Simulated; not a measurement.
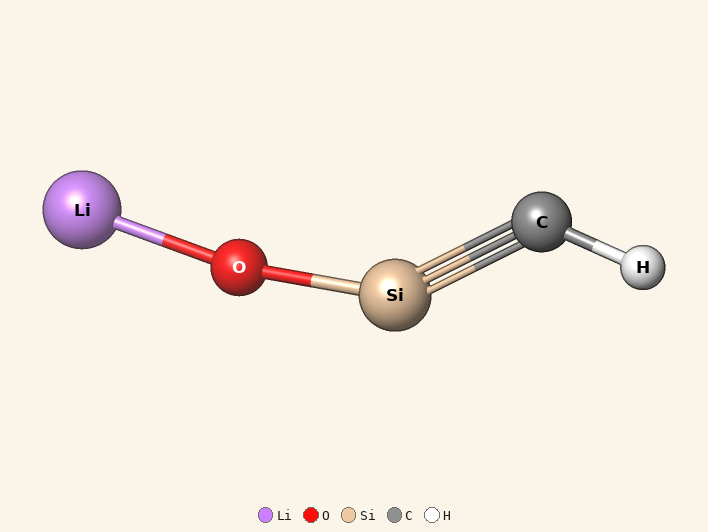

The computed structure is the end point of a PBE0-D4/def2-TZVP optimisation. No frequency run is at hand to confirm it as a minimum. Method: RKS PBE0-D4/def2-TZVPP.

**Estimate the HOMO–LUMO gap.**

3.17 eV.

**Give the HOMO energy (Kohn–Sham orbital) at this level.**

−4.84 eV.

Timing: the PBE0-D4/def2-TZVPP run behind this (5 atoms in its input) took 1.7 s of wall time on 2 threads of Arm Neoverse V1. The host was shared with other jobs. The program was a development build.
